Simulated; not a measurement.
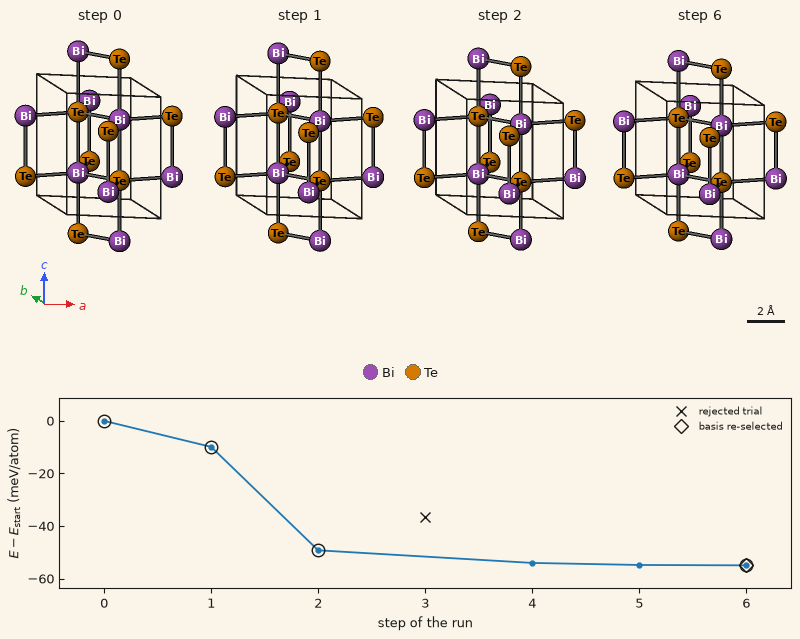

Frames of a relaxation of solid BiTe (built on the hexagonal BN type) (coarse preliminary run), marked on the history of the run. Style: ball-and-stick. Shown: the cell of the calculation, slightly off an axis.

Case: hexagonal BN type (P6_3/mmc, No. 194).

Level of theory: DFT r2SCAN, scalar-relativistic, plane waves, PAW. Set-up: plane-wave cutoff 500 eV; k-point mesh 6 × 6 × 4; occupations gaussian; smearing width 0.1 eV; no spin polarisation; cell and atoms relaxed; force threshold 0.04 eV/Å; at most 70 steps.

What happens along the run?

The atoms keep their places relative to the cell (all moves are under 0.005 Å). The volume changes by +0.2 %, with a = b 5.299 → 5.490 Å (+3.6 %), c 6.854 → 6.399 Å (−6.6 %). Among the contacts that change: Bi–Te 3.427 → 3.200 Å, Bi–Te 3.059 → 3.169 Å. The space group stays P6_3/mmc (No. 194). The energy falls by 54.9 meV per atom in 4 accepted moves (6 points after the start). All forces vanish by symmetry, so only the cell relaxes. The pressure goes from 0.18 to −0.06 GPa. The line search rejected the trial step at point 3 of the run. The SCF was repeated once at an unchanged geometry on a basis and grid sized afresh for the cell, which shifted the energy by 0.1 meV per atom at most. From step 0 to 1: volume +0.5 %, energy −9.9 meV per atom. From step 1 to 2: volume −0.5 %, energy −39.3 meV per atom. From step 2 to 6: volume +0.1 %, energy −5.7 meV per atom.

Cost: the r2SCAN cell relaxation behind this (4 atoms in its input) took 2 min on one thread of Arm Neoverse V2, with a peak memory of 0.9 GiB. The command was `dft run input.yaml --threads 1 --pin off --max-ram 3072MiB --backend cpu --events-out ev --progress --plain --runs-dir out`. The host was shared, and the program was a development build.
